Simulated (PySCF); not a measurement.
NMR shielding calculation of BSi3H7F2

- system: BSi3H7F2, SMILES F[Si](F)([SiH3])B[SiH3]
- method: GIAO PBE0/pcSseg-1 NMR shielding, non-relativistic, gas phase (PySCF 2.14.0)

The geometry comes from this level: PBE0-D3(BJ)/def2-SVP. Figures and captions count atoms from 1; the log counts them from 0 in places.

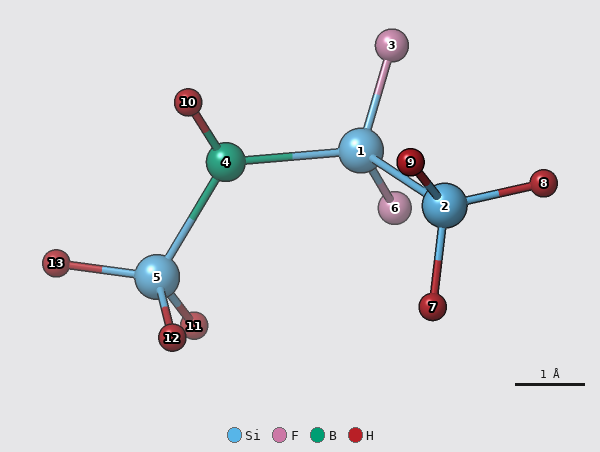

Fig. 1: The structure (ball-and-stick view, seen at a tilt; atoms are numbered from 1 in the order of the input). Bond lengths as drawn: B–H 1.21 Å, B–Si 2.00 to 2.01 Å, F–Si 1.63 Å, H–Si 1.49 to 1.50 Å and Si–Si 2.35 Å.

## The input
```
{"job": {"kind": "nmr", "xc": "PBE0", "basis": "pcSseg-1"}, "charge": 0, "multiplicity": 1}
Si    -0.709915    -0.651938     0.866620
Si    -2.275537     0.779016    -0.155371
F     -1.180367    -0.921387     2.400666
B      1.151630     0.075872     0.763634
Si     2.341854    -0.256164    -0.820715
F     -0.828334    -2.097768     0.128771
H     -2.032392     0.801417    -1.630170
H     -3.656584     0.280121     0.119917
H     -2.128548     2.165877     0.383062
H      1.481179     0.885750     1.598647
H      2.144380    -1.599793    -1.443632
H      1.903411     0.780352    -1.819637
H      3.795116    -0.043550    -0.541958
```

The first line tells a small driver script what to run in PySCF; the rest is the geometry in Å.

Run on 1 CPU thread, shared host.

Launch command:
```bash
OMP_NUM_THREADS=1 python <driver script> task.json out
```

## Log
```
coarse grid: 12472 points
cycle   1  E = -1096.5149071198  dE =  2.943e-02  |g| = 7.195e-01  |ddm| = 3.185e+00
cycle   2  E = -1096.3936528463  dE =  1.213e-01  |g| = 1.166e+00  |ddm| = 1.497e+00
cycle   3  E = -1096.6000020847  dE = -2.063e-01  |g| = 3.518e-02  |ddm| = 9.588e-01
cycle   4  E = -1096.6002158580  dE = -2.138e-04  |g| = 1.738e-02  |ddm| = 6.528e-02
cycle   5  E = -1096.6003026925  dE = -8.683e-05  |g| = 3.314e-03  |ddm| = 2.533e-02
cycle   6  E = -1096.6003064427  dE = -3.750e-06  |g| = 7.751e-04  |ddm| = 6.040e-03
final grid: 107800 points
cycle   7  E = -1096.6426986862  dE = -2.084e-05  |g| = 2.813e-03  |ddm| = 1.352e-02
cycle   8  E = -1096.6426987211  dE = -3.487e-08  |g| = 2.643e-03  |ddm| = 6.480e-03
cycle   9  E = -1096.6427008222  dE = -2.101e-06  |g| = 5.007e-04  |ddm| = 3.529e-03
cycle  10  E = -1096.6427008540  dE = -3.182e-08  |g| = 1.738e-04  |ddm| = 4.459e-04
cycle  11  E = -1096.6427008598  dE = -5.809e-09  |g| = 2.559e-05  |ddm| = 1.950e-04
cycle  12  E = -1096.6427008600  dE = -1.594e-10  |g| = 5.552e-06  |ddm| = 3.933e-05
```

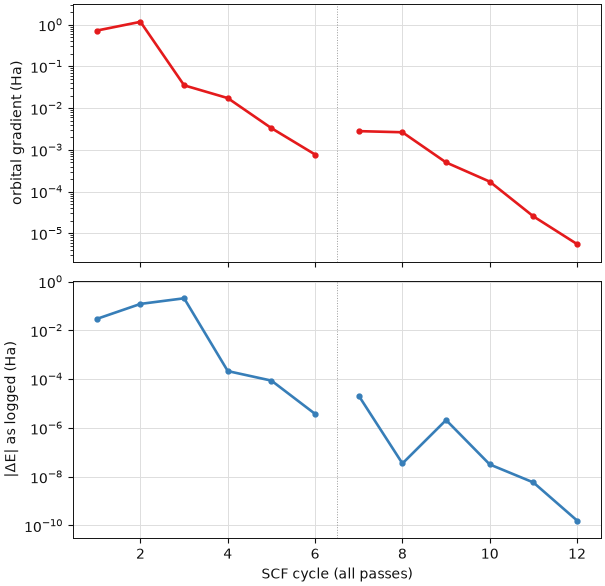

Fig. 2: Convergence of the self-consistent field: orbital gradient and size of the energy change against the SCF cycle. The dotted line marks the change from a coarse to the final integration grid. The first 6 cycles use a coarse grid, the final grid takes over at cycle 7, and the field converges after 12 cycles in all.

```
converged SCF energy = -1096.6427008600

GIAO shielding tensors (ppm)
atom      isotropic    diamagn.    paramagn.     s11        s22        s33       span
  0 Si     314.075     876.745    -562.670    236.957    341.653    363.615    126.658
  1 Si     465.937     880.905    -414.969    459.668    465.638    472.503     12.835
  2 F      331.577     466.979    -135.403    233.075    320.694    440.960    207.885
  3 B      -40.916     206.334    -247.250   -186.164    -80.273    143.690    329.855
  4 Si     447.341     880.153    -432.812    429.183    443.677    469.164     39.981
  5 F      331.027     470.655    -139.629    227.489    323.950    441.641    214.152
  6 H       27.981      29.885      -1.903     24.749     26.421     32.774      8.025
  7 H       27.675      28.329      -0.654     24.848     25.284     32.892      8.044
  8 H       28.043      29.482      -1.439     25.029     25.906     33.195      8.167
  9 H       18.553      30.907     -12.354      2.117     26.166     27.376     25.259
 10 H       27.106      28.523      -1.418     23.641     26.818     30.857      7.215
 11 H       27.520      28.710      -1.190     24.743     26.583     31.236      6.493
 12 H       27.301      28.138      -0.838     24.115     25.512     32.275      8.160
```

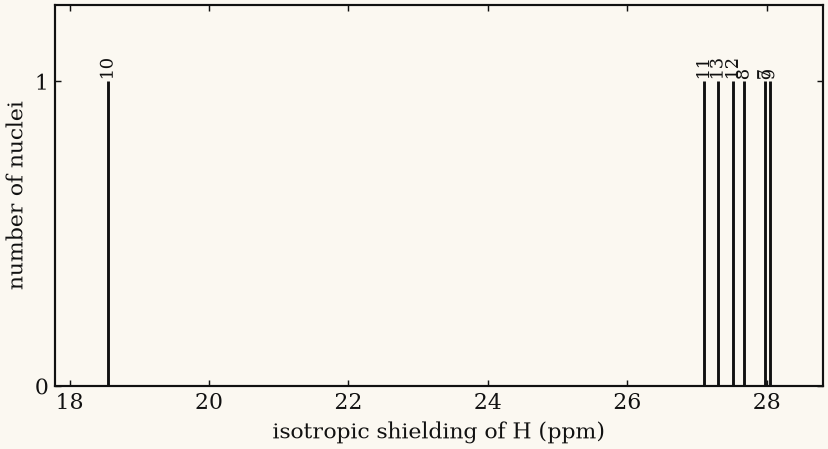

Fig. 3: Isotropic shieldings of the hydrogen nuclei in this fixed geometry, labelled by atom number; shielding grows to the right, so chemical shift grows to the left. The least shielded is H10 (18.6 ppm), the most shielded H9 (28.0 ppm).

## Summary

```tsv
quantity	value
outcome	converged
total energy	−1096.642701 hartree
HOMO	−7.92 eV
LUMO	−3.45 eV
dipole moment	1.90 D
isotropic shielding, Si	314.1 to 465.9 ppm
isotropic shielding, F	331.0 to 331.6 ppm
isotropic shielding, B	−40.9 ppm
isotropic shielding, H	18.6 to 28.0 ppm
wall time	25 s
peak memory	0.93 GiB
```

Hardware used: one thread of Intel Xeon Platinum 8488C. The machine was shared with other jobs.
